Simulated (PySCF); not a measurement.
```xyz
9

La    0.0000    0.0000    0.0000
O     0.0000    0.0000    2.3215
C     0.0000    0.0000    3.5743
H     0.6843    0.6757    4.1286
H    -0.6843   -0.6757    4.1286
O     0.0000    0.0000   -2.3215
C     0.0000    0.0000   -3.5743
H     0.6843   -0.6757   -4.1286
H    -0.6843    0.6757   -4.1286
```

Core potentials replace the inner electrons of La.

All numbers below come from RKS B3LYP, La lcecp-1-SVP with ECP46, O def2-SVP, C def2-SVP, H def2-SVP; non-relativistic Hamiltonian with scalar-relativistic core potentials where named; density fitting (PySCF 2.14.0).

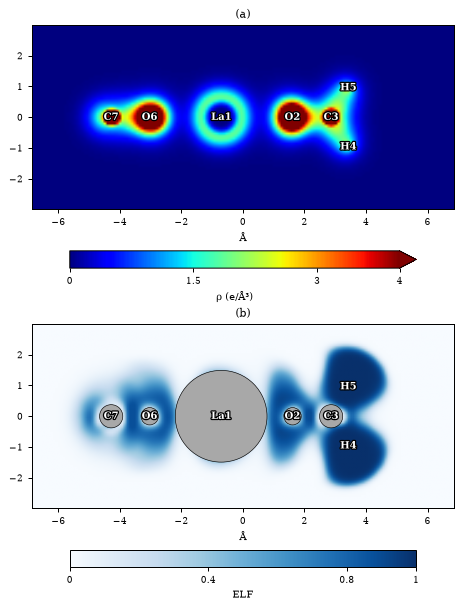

C₂H₄LaO₂ (charge +3). (a) electron density; (b) ELF on the plane of atoms H4, C3 and H5. Grey discs cover the atomic cores in the ELF map.

Question: Read the bonding off the picture.

Answer:
- The plane passes through La, O, C and H nuclei.
- C–O (1.25 Å): ρ is about 3 e/Å³ halfway; the ELF peaks at about 0.90 between the atoms: a short, strongly polar bond.
- La–O (2.32 Å): ρ is about 0.48 e/Å³ halfway, with its minimum of 0.41 e/Å³ about 1.3 Å from La; the ELF is about 0.20 at the midpoint: a closed-shell, largely ionic contact.
- C–H (1.11 Å): ρ is about 2.1 e/Å³ halfway; the ELF is about 1 at the midpoint: a covalent bond by its length.

The PySCF run behind this (9 atoms in its input) took 16 s of wall time on 2 threads of Arm Neoverse V1. The host was shared, so the time is rough.
